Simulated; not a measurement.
# P₂ (charge +1): geometry relaxation

The run: geometry relaxation of P₂, charge +1, multiplicity 2. Method and program: UKS PBE-D4/def2-SVP.

The geometry comes from this level: GFN2-xTB. Figures and captions count atoms from 1; the log counts them from 0 in places.

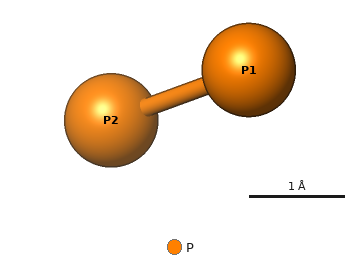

The input geometry (ball-and-stick view, seen at an oblique angle; atoms are numbered from 1 in the order of the input). Bond lengths as drawn: P–P 1.92 Å.

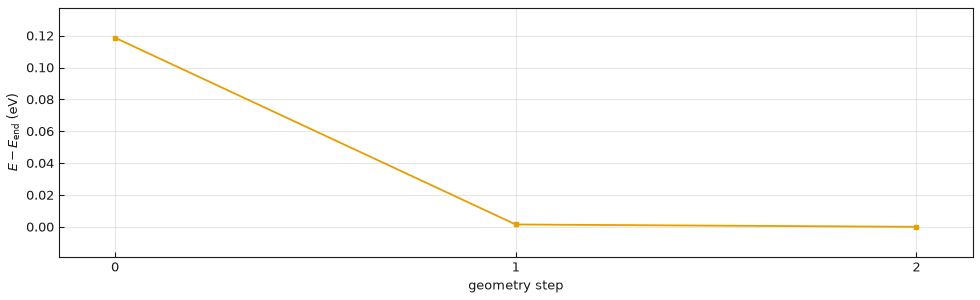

Progress of the relaxation, step by step (the first geometry is step 0 here and step 1 in the log).

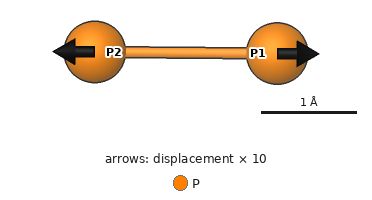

The starting structure with the displacements as black arrows, magnified 10 times (ball-and-stick view, seen at a tilt). The two geometries are laid on each other by the best rigid fit. The energy falls by 0.119 eV in 2 geometry steps. The largest force component goes from 2.8 to 0.0021 eV/Å. The largest moves after the best rigid fit, 0.045 Å, are those of P1 and P2. Distances before and after: P1–P2 1.921 → 2.011 Å. (Atoms are counted from 1 in the order of the input.)

The input and output of the run follow.

**The input**
```yaml
crystal:
  periodic: [false, false, false]
  atoms:
    - { symbol: P, position_ang: [0.0, 0.0, 0.0] }
    - { symbol: P, position_ang: [0.0, 0.0, 1.92095] }
magnetization:
  spin_polarized: true
  initial_magnetization: 1
total_charge: 1
basis:
  gaussian: { orbitals: def2-SVP }
hamiltonian:
  xc: pbe
  dispersion: d4
relax:
  f_tol: 0.03
  max_steps: 200
```

Launched with:
```bash
dft run input.yaml --threads 2 --pin off --max-ram 5120MiB --backend cpu --events-out ev --progress --plain --runs-dir out
```

**Output**
```
The last accepted step is kept in [file] (removed where the run ends without a failure and the disk answers)
Engine: dft, aarch64-unknown-linux-gnu
Functional definition: PBE
  parameter kappa = 0.804
  parameter beta = 0.06672455060314922
  exchange = pbe_x(kappa = kappa, mu = beta*pi^2/3)
  correlation = pbe_c(beta = beta)
414 factors; their error is unknown
mean field evaluation 1: about -18549.8351 eV, gradient 1.7e1 eV
mean field evaluation 2: about -18549.5779 eV, gradient 1.8e1 eV
mean field evaluation 4: about -18551.9616 eV, gradient 4.5e0 eV
mean field evaluation 8: about -18552.1552 eV, gradient 1.5e-1 eV
mean field evaluation 16: about -18552.1463 eV, gradient 1.1e-5 eV
mean field evaluation 32: about -18552.0617 eV, gradient 3.0e0 eV
mean field evaluation 64: about -18552.1372 eV, gradient 5.1e-1 eV
mean field -18552.14634093 eV, -681.7788029329 hartree, gradient 2.3e-7 eV, S^2 0.752395; 6 other end points of the search recorded, 0 dependent functions left out
the calculation of the forces begins
reference -18552.14636303 eV, -681.7788037449 hartree; 15, 14 occupied and 21, 22 virtual orbitals, 414 factors
relax step   1: F+E_penalty+E_count = -18552.18787749 eV  Δ(F+E_penalty+E_count) = +0.000e0 eV  max|allowed force component| = 2.815e0 eV/Å  Δτ_max = 0.0000 Å  (189 SCF iters, accepted)
these checks for a lower state are left out or cut short: starts, cluster_reference, orbital_swaps, neighbouring_geometries, increment
414 factors; their error is unknown
mean field -18552.26364615 eV, -681.7831138199 hartree, gradient 2.3e-5 eV, S^2 0.752374; 0 other end points of the search recorded, 0 dependent functions left out
the calculation of the forces begins
reference -18552.26366863 eV, -681.7831146462 hartree; 15, 14 occupied and 21, 22 virtual orbitals, 414 factors
relax step   2: F+E_penalty+E_count = -18552.30507151 eV  Δ(F+E_penalty+E_count) = -1.172e-1 eV  max|allowed force component| = 2.695e-1 eV/Å  Δτ_max = 0.0506 Å  (30 SCF iters, accepted)
these checks for a lower state are left out or cut short: starts, cluster_reference, orbital_swaps, neighbouring_geometries, increment
414 factors; their error is unknown
mean field -18552.26511124 eV, -681.7831676610 hartree, gradient 1.6e-5 eV, S^2 0.752377; 0 other end points of the search recorded, 0 dependent functions left out
the calculation of the forces begins
reference -18552.26513368 eV, -681.7831684857 hartree; 15, 14 occupied and 21, 22 virtual orbitals, 414 factors
relax step   3: F+E_penalty+E_count = -18552.30655016 eV  Δ(F+E_penalty+E_count) = -1.479e-3 eV  max|allowed force component| = 2.101e-3 eV/Å  Δτ_max = 0.0055 Å  (29 SCF iters, accepted)
414 factors; their error is unknown
mean field evaluation 96: about -18551.2681 eV, gradient 1.2e1 eV
mean field evaluation 128: about -18552.1834 eV, gradient 2.9e0 eV
mean field -18552.26511124 eV, -681.7831676610 hartree, gradient 1.6e-5 eV, S^2 0.752377; 8 other end points of the search recorded, 0 dependent functions left out
the calculation of the forces begins
reference -18552.26513368 eV, -681.7831684857 hartree; 15, 14 occupied and 21, 22 virtual orbitals, 414 factors
Total energy: -18552.30657260 eV, -681.7846913381 hartree
Atom 0 at    -0.000000    -0.000000    -0.045075 Å, force    -0.000000    -0.000000    -0.002101 eV/Å
Atom 1 at     0.000000     0.000000     1.966025 Å, force     0.000000    -0.000000     0.002101 eV/Å
Dipole moment:     0.000000     0.000000     0.000000 e Å
```

**Trajectory as extended XYZ (Å, eV, eV/Å), 3 frames, from step=1 to step=3**
```
2
Properties=species:S:1:pos:R:3:forces:R:3 step=1 energy=-18552.18788
P     0.0000    0.0000    0.0000    0.0000   0.0000  -2.8155
P     0.0000    0.0000    1.9209    0.0000   0.0000   2.8155
2
Properties=species:S:1:pos:R:3:forces:R:3 step=2 energy=-18552.30507
P     0.0000    0.0000   -0.0506    0.0000   0.0000   0.2695
P     0.0000    0.0000    1.9715    0.0000   0.0000  -0.2695
2
Properties=species:S:1:pos:R:3:forces:R:3 step=3 energy=-18552.30655
P     0.0000    0.0000   -0.0451    0.0000   0.0000  -0.0021
P     0.0000    0.0000    1.9660    0.0000   0.0000   0.0021
```

**Summary**

```tsv
quantity	value
outcome	converged
total energy	−18552.3066 eV
mean-field energy	−18552.2651 eV
⟨S²⟩	0.752
SCF solution under orbital rotations	stable
largest force (length of the vector) at the end	0.002 eV/Å
hardware	2 threads of Arm Neoverse V1, 112 GiB of memory available, shared host
wall time	4.2 s (CPU time 7.8 s)
peak memory	0.092 GiB
```
